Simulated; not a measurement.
**Run report: Si10H5Cl, nudged elastic band (part 2 of 2)**

Continued. System: Si10H5Cl (slab, 32 atoms in the cell). Method: DFT PBE, scalar-relativistic, plane waves, PAW, PAW set soft_1, no spin polarisation; cutoff 420 eV, 2×2×1 k-mesh, Fermi–Dirac smearing of 0.02 eV. One setting was made poor on purpose. The input holds or restrains some coordinates. It belongs to a series of runs on one base structure; here: band between the two ends.

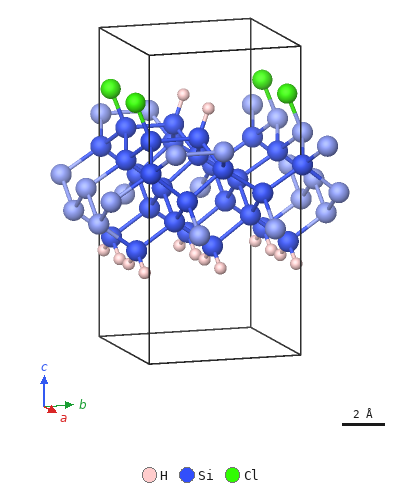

**Figure 1.** The starting structure (ball-and-stick view of the cell of the calculation, with the vacuum cut short, seen slightly off an axis; neighbours outside the cell are drawn fainter). An atom can appear more than once, as a periodic image.

Output, continued:
```
  k-point 2: bands = ["-15.7140", "-15.7121", "-11.2140", "-11.2140", "-10.2216", "-10.2216", "-9.3489", "-9.3488", "-9.0242", "-9.0241", "-8.8125", "-8.8124", "-8.6020", "-8.6018", "-7.0114", "-7.0113", "-6.4673", "-6.4673", "-6.2215", "-6.2206", "-5.5273", "-5.5271", "-4.9099", "-4.9098", "-4.6448", "-4.6446", "-4.3028", "-4.3022", "-4.0281", "-4.0274", "-3.5640", "-3.5639", "-3.3395", "-3.3392", "-3.2724", "-3.2721", "-3.0616", "-3.0614", "-2.9685", "-2.9684", "-2.7146", "-2.7145", "-2.1785", "-2.1783", "-1.8621", "-1.8620", "-1.8038", "-1.8036", "-1.0966", "-1.0963", "-0.9768", "-0.9767", "1.0668", "1.0681", "1.5666", "1.5666", "1.9583", "1.9584", "2.2072", "2.2073", "2.5200", "2.5200", "2.6644", "2.6644", "2.8354", "2.8354", "3.1248", "3.1248", "3.2070", "3.2074", "3.9838", "3.9840", "4.1074", "4.1076", "4.4332", "4.4333", "4.5060", "4.5060", "4.5725", "4.5725", "5.0524", "5.0527", "5.1777", "5.1779"]
  k-point 3: bands = ["-15.7139", "-15.7120", "-10.8905", "-10.8905", "-10.4612", "-10.4611", "-9.9357", "-9.9356", "-9.3540", "-9.3539", "-8.4401", "-8.4399", "-8.0508", "-8.0507", "-7.0820", "-7.0818", "-6.5852", "-6.5849", "-5.5983", "-5.5981", "-5.3667", "-5.3664", "-4.7192", "-4.7189", "-4.4233", "-4.4227", "-4.2470", "-4.2468", "-4.1525", "-4.1524", "-3.7643", "-3.7640", "-3.6522", "-3.6520", "-3.5060", "-3.5051", "-3.2758", "-3.2755", "-3.0082", "-3.0081", "-2.7295", "-2.7294", "-2.5950", "-2.5948", "-2.1055", "-2.1055", "-1.8721", "-1.8719", "-1.5868", "-1.5867", "-1.1296", "-1.1292", "1.1516", "1.1527", "1.6993", "1.6993", "2.1174", "2.1176", "2.7920", "2.7920", "3.0724", "3.0725", "3.2023", "3.2023", "3.3291", "3.3292", "3.7462", "3.7464", "3.9724", "3.9725", "4.1931", "4.1932", "4.3190", "4.3191", "4.5528", "4.5528", "4.6409", "4.6410", "4.8120", "4.8121", "4.9302", "4.9302", "5.0199", "5.0200"]
this run last wrote the band of iteration 5 to [file]
--- NEB band (6 images, 5 band iterations, 188 SCF iterations) ---
  forward barrier  = 1.693794 eV
  backward barrier = 1.693791 eV
  lagrangian_above_aufbau_ev (what the smearing adds, to first order; not taken off the barriers): saddle image -0.000000 eV, end points -0.000000 and -0.000000 eV
  energies are F+E_penalty+E_count in eV, relative to image 0
  image     s (Å)  Δ vs image 0  max|band force component| (eV/Å)
      0    0.0000      0.000000                                 —
      1    1.1828      0.339941                          3.177e-2
  *   2    2.3655      1.693794                          3.922e-2
      3    3.5482      1.690208                          3.909e-2
      4    4.7310      0.337756                          3.157e-2
      5    5.9138      0.000003                                 —
  highest-image geometry (image 2):
  cell:  # Å, volume = 1076.4562 Å³
    - [7.67918, 0.0, 0.0]
    - [0.0, 7.67918, 0.0]
    - [0.0, 0.0, 18.254362]
  atoms:
    - { symbol: H, position: [0.40939200400000003, 0.0, 0.054781412] }
    - { symbol: H, position: [0.090607988, 0.0, 0.054781412] }
    - { symbol: H, position: [0.9093919920000001, 0.0, 0.054781412] }
    - { symbol: H, position: [0.59060798, 0.0, 0.054781412] }
    - { symbol: H, position: [0.40939200400000003, 0.49999999200000006, 0.054781412] }
    - { symbol: H, position: [0.090607988, 0.49999999200000006, 0.054781412] }
    - { symbol: H, position: [0.9093919920000001, 0.49999999200000006, 0.054781412] }
    - { symbol: H, position: [0.59060798, 0.49999999200000006, 0.054781412] }
    - { symbol: Si, position: [0.24999999600000003, 0.0, 0.10219478] }
    - { symbol: Si, position: [0.7499999880000001, 0.0, 0.10219478] }
    - { symbol: Si, position: [0.24999999600000003, 0.49999999200000006, 0.10219478] }
    - { symbol: Si, position: [0.7499999880000001, 0.49999999200000006, 0.10219478] }
    - { symbol: Si, position: [0.2526813650357286, 0.24996107858190372, 0.17343471156904317] }
    - { symbol: Si, position: [0.7526751423770293, 0.24996227676854982, 0.17343438044948606] }
    - { symbol: Si, position: [0.2508638006877163, 0.7496478215501972, 0.17932541535305982] }
    - { symbol: Si, position: [0.7508648025724703, 0.7496464845113605, 0.17932397348322818] }
    - { symbol: Si, position: [0.004599692601151993, 0.25054702582023686, 0.2460118856059267] }
    - { symbol: Si, position: [0.5045985037951354, 0.2505307766279898, 0.2460168710677365] }
    - { symbol: Si, position: [0.0018207454759828323, 0.7492694740004987, 0.25658214817924546] }
    - { symbol: Si, position: [0.5018240237440315, 0.749256155171035, 0.256581203341253] }
    - { symbol: Si, position: [0.009817400820122701, 0.00987887091775091, 0.3263920662123191] }
    - { symbol: Si, position: [0.5098481837449877, 0.009855139974286272, 0.3263974159733362] }
    - { symbol: Si, position: [0.0012706277956838863, 0.48829462844178934, 0.32724670711400683] }
    - { symbol: Si, position: [0.5012720047591241, 0.48828405482590953, 0.32724840135244276] }
    - { symbol: Si, position: [0.27041588829879354, 0.09826611062523781, 0.3960571001450084] }
    - { symbol: Si, position: [0.7704099134093807, 0.0982738103979776, 0.3960771692409092] }
    - { symbol: Si, position: [0.2514238149800564, 0.41121332910268876, 0.3944423293768321] }
    - { symbol: Si, position: [0.7514282644868342, 0.4112173058072013, 0.3944441102375048] }
    - { symbol: H, position: [0.25087590756529937, 0.47841800281850555, 0.4714814804434133] }
    - { symbol: H, position: [0.7508843104251959, 0.47846246803106235, 0.471476676166275] }
    - { symbol: Cl, position: [0.45100233427491654, 1.0547113197306515, 0.49357575140136406] }
    - { symbol: Cl, position: [0.9509061196597999, 1.0547139891469572, 0.4935747201085105] }
```

The last band as extended XYZ (Å, eV, eV/Å):
```
32
Lattice="7.6792 0.0000 0.0000 0.0000 7.6792 0.0000 0.0000 0.0000 18.2544" Properties=species:S:1:pos:R:3:forces:R:3 image=0 energy=-15033.43856
H     3.1438    0.0000    1.0000   -0.6224  -0.0819  -0.0012
H     0.6958    0.0000    1.0000    0.6220  -0.0793  -0.0005
H     6.9834    0.0000    1.0000   -0.6224  -0.0819  -0.0014
H     4.5354    0.0000    1.0000    0.6221  -0.0793  -0.0004
H     3.1438    3.8396    1.0000   -0.6217   0.0822  -0.0045
H     0.6958    3.8396    1.0000    0.6214   0.0797  -0.0039
H     6.9834    3.8396    1.0000   -0.6217   0.0825  -0.0048
H     4.5354    3.8396    1.0000    0.6213   0.0794  -0.0035
Si    1.9198    0.0000    1.8655    0.0002  -0.2485   0.0189
Si    5.7594    0.0000    1.8655    0.0004  -0.2480   0.0182
Si    1.9198    3.8396    1.8655   -0.0006   0.2435  -0.0019
Si    5.7594    3.8396    1.8655    0.0016   0.2426  -0.0006
Si    1.9218    1.9205    3.1653   -0.0010  -0.0029   0.0037
Si    5.7617    1.9204    3.1654   -0.0021  -0.0018   0.0030
Si    1.9192    5.7584    3.2767    0.0000  -0.0022   0.0001
Si    5.7590    5.7586    3.2767   -0.0008  -0.0024   0.0001
Si    0.0022    1.9297    4.4880   -0.0065   0.0007  -0.0088
Si    3.8417    1.9302    4.4875   -0.0050   0.0004  -0.0071
Si   -0.0008    5.7541    4.6898   -0.0006   0.0038  -0.0057
Si    3.8389    5.7539    4.6895   -0.0010   0.0038  -0.0052
Si   -0.0027    0.0891    5.9535    0.0034   0.0052   0.0000
Si    3.8365    0.0893    5.9523    0.0028   0.0067   0.0016
Si   -0.0020    3.7501    5.9750    0.0013   0.0077  -0.0071
Si    3.8380    3.7503    5.9753    0.0017   0.0074  -0.0086
Si    1.9172    0.7219    7.1670    0.0032  -0.0013  -0.0217
Si    5.7561    0.7207    7.1665    0.0029  -0.0005  -0.0192
Si    1.9176    3.1429    7.1950    0.0002  -0.0055   0.0076
Si    5.7573    3.1420    7.1957   -0.0002  -0.0059   0.0060
H     1.9160    3.6404    8.6099    0.0035   0.0029  -0.0040
H     5.7564    3.6389    8.6108    0.0028   0.0036  -0.0045
Cl    1.9245    7.6306    9.1085   -0.0044  -0.0067   0.0281
Cl    5.7605    7.6252    9.1066   -0.0005  -0.0039   0.0273
32
Lattice="7.6792 0.0000 0.0000 0.0000 7.6792 0.0000 0.0000 0.0000 18.2544" Properties=species:S:1:pos:R:3:forces:R:3 image=2 energy=-15031.74477
H     3.1438    0.0000    1.0000   -0.6256  -0.0865  -0.0127
H     0.6958    0.0000    1.0000    0.6111  -0.0681   0.0094
H     6.9834    0.0000    1.0000   -0.6256  -0.0865  -0.0127
H     4.5354    0.0000    1.0000    0.6111  -0.0681   0.0094
H     3.1438    3.8396    1.0000   -0.6313   0.0967  -0.0347
H     0.6958    3.8396    1.0000    0.5992   0.0538   0.0202
H     6.9834    3.8396    1.0000   -0.6313   0.0966  -0.0347
H     4.5354    3.8396    1.0000    0.5992   0.0538   0.0202
Si    1.9198    0.0000    1.8655    0.0446  -0.2573   0.0180
Si    5.7594    0.0000    1.8655    0.0446  -0.2572   0.0179
Si    1.9198    3.8396    1.8655    0.1419   0.2321  -0.0052
Si    5.7594    3.8396    1.8655    0.1418   0.2321  -0.0054
Si    1.9404    1.9195    3.1659    0.0744  -0.0193  -0.0028
Si    5.7799    1.9195    3.1659    0.0744  -0.0194  -0.0026
Si    1.9264    5.7567    3.2735    0.0266   0.0215  -0.0068
Si    5.7660    5.7567    3.2734    0.0266   0.0214  -0.0066
Si    0.0353    1.9240    4.4908    0.1127   0.0076  -0.0021
Si    3.8749    1.9239    4.4909    0.1128   0.0075  -0.0023
Si    0.0140    5.7538    4.6837    0.0445  -0.0174  -0.0033
Si    3.8536    5.7537    4.6837    0.0445  -0.0174  -0.0032
Si    0.0754    0.0759    5.9581    0.2602  -0.0080   0.0380
Si    3.9152    0.0757    5.9582    0.2600  -0.0073   0.0373
Si    0.0098    3.7497    5.9737    0.0366  -0.0014  -0.0256
Si    3.8494    3.7496    5.9737    0.0368  -0.0012  -0.0257
Si    2.0766    0.7546    7.2298    0.4534   0.0156  -0.0360
Si    5.9161    0.7547    7.2301    0.4523   0.0156  -0.0379
Si    1.9307    3.1578    7.2003    0.0407   0.0127   0.0137
Si    5.7704    3.1578    7.2003    0.0403   0.0129   0.0134
H     1.9265    3.6739    8.6066    0.0180   0.0174   0.0109
H     5.7662    3.6742    8.6065    0.0180   0.0173   0.0111
Cl    3.4633    8.0993    9.0099   -1.2070   0.0005   0.0197
Cl    7.3022    8.0993    9.0099   -1.2055  -0.0002   0.0214
32
Lattice="7.6792 0.0000 0.0000 0.0000 7.6792 0.0000 0.0000 0.0000 18.2544" Properties=species:S:1:pos:R:3:forces:R:3 image=5 energy=-15033.43856
H     3.1438    0.0000    1.0000   -0.6224  -0.0819  -0.0014
H     0.6958    0.0000    1.0000    0.6221  -0.0793  -0.0004
H     6.9834    0.0000    1.0000   -0.6224  -0.0819  -0.0012
H     4.5354    0.0000    1.0000    0.6220  -0.0793  -0.0005
H     3.1438    3.8396    1.0000   -0.6217   0.0825  -0.0048
H     0.6958    3.8396    1.0000    0.6213   0.0794  -0.0035
H     6.9834    3.8396    1.0000   -0.6216   0.0822  -0.0045
H     4.5354    3.8396    1.0000    0.6214   0.0797  -0.0040
Si    1.9198    0.0000    1.8655    0.0004  -0.2480   0.0182
Si    5.7594    0.0000    1.8655    0.0002  -0.2485   0.0190
Si    1.9198    3.8396    1.8655    0.0016   0.2426  -0.0006
Si    5.7594    3.8396    1.8655   -0.0006   0.2435  -0.0019
Si    1.9221    1.9204    3.1654   -0.0021  -0.0018   0.0030
Si    5.7614    1.9205    3.1653   -0.0010  -0.0029   0.0037
Si    1.9194    5.7586    3.2767   -0.0008  -0.0024   0.0001
Si    5.7588    5.7584    3.2767    0.0000  -0.0022   0.0001
Si    0.0021    1.9302    4.4875   -0.0050   0.0004  -0.0071
Si    3.8418    1.9297    4.4880   -0.0065   0.0007  -0.0088
Si   -0.0007    5.7539    4.6895   -0.0010   0.0038  -0.0052
Si    3.8388    5.7541    4.6898   -0.0006   0.0038  -0.0057
Si   -0.0030    0.0893    5.9523    0.0028   0.0067   0.0015
Si    3.8369    0.0891    5.9534    0.0034   0.0052   0.0000
Si   -0.0016    3.7503    5.9753    0.0017   0.0074  -0.0086
Si    3.8376    3.7501    5.9750    0.0013   0.0077  -0.0071
Si    1.9165    0.7207    7.1665    0.0029  -0.0004  -0.0195
Si    5.7568    0.7219    7.1670    0.0032  -0.0013  -0.0220
Si    1.9177    3.1419    7.1957   -0.0002  -0.0059   0.0060
Si    5.7572    3.1429    7.1950    0.0002  -0.0055   0.0075
H     1.9168    3.6388    8.6109    0.0028   0.0037  -0.0046
H     5.7556    3.6403    8.6099    0.0035   0.0030  -0.0040
Cl    5.7641    7.6307    9.1085   -0.0044  -0.0069   0.0284
Cl    9.6001    7.6253    9.1066   -0.0005  -0.0041   0.0277
```

This output came from the following input.

Input:
```yaml
crystal:
  lattice:
    - [7.67918, 0.0, 0.0]
    - [0.0, 7.67918, 0.0]
    - [0.0, 0.0, 18.254362]
  atoms:
    - { symbol: H, position: [0.409392, 0.0, 0.0547814] }
    - { symbol: H, position: [0.090608, 0.0, 0.0547814] }
    - { symbol: H, position: [0.909392, 0.0, 0.0547814] }
    - { symbol: H, position: [0.590608, 0.0, 0.0547814] }
    - { symbol: H, position: [0.409392, 0.5, 0.0547814] }
    - { symbol: H, position: [0.090608, 0.5, 0.0547814] }
    - { symbol: H, position: [0.909392, 0.5, 0.0547814] }
    - { symbol: H, position: [0.590608, 0.5, 0.0547814] }
    - { symbol: Si, position: [0.25, 0.0, 0.1021948] }
    - { symbol: Si, position: [0.75, 0.0, 0.1021948] }
    - { symbol: Si, position: [0.25, 0.5, 0.1021948] }
    - { symbol: Si, position: [0.75, 0.5, 0.1021948] }
    - { symbol: Si, position: [0.25026556, 0.25008781, 0.17339981] }
    - { symbol: Si, position: [0.75030241, 0.25007235, 0.17340645] }
    - { symbol: Si, position: [0.24992488, 0.74987622, 0.1795042] }
    - { symbol: Si, position: [0.74994755, 0.74989314, 0.17950099] }
    - { symbol: Si, position: [0.00029062, 0.25128736, 0.24585971] }
    - { symbol: Si, position: [0.50027156, 0.25135315, 0.2458327] }
    - { symbol: Si, position: [-9.861e-05, 0.74930776, 0.25691325] }
    - { symbol: Si, position: [0.49991249, 0.7492918, 0.25689651] }
    - { symbol: Si, position: [-0.00034637, 0.01159996, 0.32613905] }
    - { symbol: Si, position: [0.4996036, 0.01162436, 0.32607694] }
    - { symbol: Si, position: [-0.00026058, 0.48835084, 0.32731951] }
    - { symbol: Si, position: [0.49979755, 0.4883717, 0.32733475] }
    - { symbol: Si, position: [0.24965855, 0.09401199, 0.39261878] }
    - { symbol: Si, position: [0.74957471, 0.09384628, 0.39259258] }
    - { symbol: Si, position: [0.24971245, 0.4092785, 0.39415044] }
    - { symbol: Si, position: [0.74973283, 0.40915201, 0.39419139] }
    - { symbol: H, position: [0.249502, 0.4740621, 0.47166089] }
    - { symbol: H, position: [0.74961068, 0.47386439, 0.47171259] }
    - { symbol: Cl, position: [0.25061716, 0.99367711, 0.49897854] }
    - { symbol: Cl, position: [0.75014758, 0.99296567, 0.49887129] }
basis:
  ecutwfc: 420.0
kpoints:
  mp_grid: { grid: [2, 2, 1] }
hamiltonian:
  xc: pbe
  pseudopotentials: { kind: paw, paw: { folder: soft_1 } }
scf:
  occupations: { method: fermi_dirac, width: 0.02 }
  lower_state_search: "off"
  max_iter: 100
neb:
  images: 4
  f_tol: 0.05
  max_iterations: 29
  order_check: false
  climbing: false
  constraints: [{ sites: [0, 1, 2, 3, 4, 5, 6, 7, 8, 9, 10, 11] }]
  final_atoms:
    - { symbol: H, position: [0.40939201, 0.0, 0.05478143] }
    - { symbol: H, position: [0.09060797, 0.0, 0.05478143] }
    - { symbol: H, position: [0.90939198, 0.0, 0.05478143] }
    - { symbol: H, position: [0.59060795, 0.0, 0.05478143] }
    - { symbol: H, position: [0.40939201, 0.49999998, 0.05478143] }
    - { symbol: H, position: [0.09060797, 0.49999998, 0.05478143] }
    - { symbol: H, position: [0.90939198, 0.49999998, 0.05478143] }
    - { symbol: H, position: [0.59060795, 0.49999998, 0.05478143] }
    - { symbol: Si, position: [0.24999999, 0.0, 0.10219475] }
    - { symbol: Si, position: [0.74999997, 0.0, 0.10219475] }
    - { symbol: Si, position: [0.24999999, 0.49999998, 0.10219475] }
    - { symbol: Si, position: [0.74999997, 0.49999998, 0.10219475] }
    - { symbol: Si, position: [0.25030211, 0.25007242, 0.17340635] }
    - { symbol: Si, position: [0.75026521, 0.2500879, 0.1733997] }
    - { symbol: Si, position: [0.24994767, 0.74989271, 0.17950087] }
    - { symbol: Si, position: [0.74992499, 0.74987585, 0.17950407] }
    - { symbol: Si, position: [0.00027129, 0.25135354, 0.24583259] }
    - { symbol: Si, position: [0.5002903, 0.25128765, 0.24585962] }
    - { symbol: Si, position: [-8.734e-05, 0.74929081, 0.2568962] }
    - { symbol: Si, position: [0.49990154, 0.74930675, 0.25691295] }
    - { symbol: Si, position: [-0.00039588, 0.0116235, 0.32607625] }
    - { symbol: Si, position: [0.49965404, 0.01159904, 0.32613838] }
    - { symbol: Si, position: [-0.00020203, 0.48837176, 0.32733511] }
    - { symbol: Si, position: [0.49973989, 0.48835085, 0.32731984] }
    - { symbol: Si, position: [0.24957526, 0.09384693, 0.39259112] }
    - { symbol: Si, position: [0.74965907, 0.09401275, 0.39261717] }
    - { symbol: Si, position: [0.24973339, 0.40914991, 0.39419124] }
    - { symbol: Si, position: [0.74971293, 0.40927638, 0.39415037] }
    - { symbol: H, position: [0.2496117, 0.47384657, 0.47171473] }
    - { symbol: H, position: [0.74950249, 0.47404395, 0.47166316] }
    - { symbol: Cl, position: [0.75061789, 0.99368996, 0.49897752] }
    - { symbol: Cl, position: [1.2501481, 0.99297862, 0.49887056] }
```

Launched with:
```bash
dft run input.yaml --threads 2 --pin off --max-ram 5120MiB --backend cpu --events-out ev --progress --plain --runs-dir out
```

Summary:

| quantity | value |
| --- | --- |
| outcome | converged under the restraints of the input |
| highest image above the start | 1.694 eV |
| highest image above the end | 1.694 eV |
| electrons treated | 104 |
| hardware | 2 threads of Arm Neoverse N1, 24 GiB of memory available, shared host |
| wall time | 8 min (CPU time 16 min) |
| peak memory | 2.3 GiB |

A deliberately poor setting: no climbing. Whether the highest image is a saddle point, and of what order, was not checked.
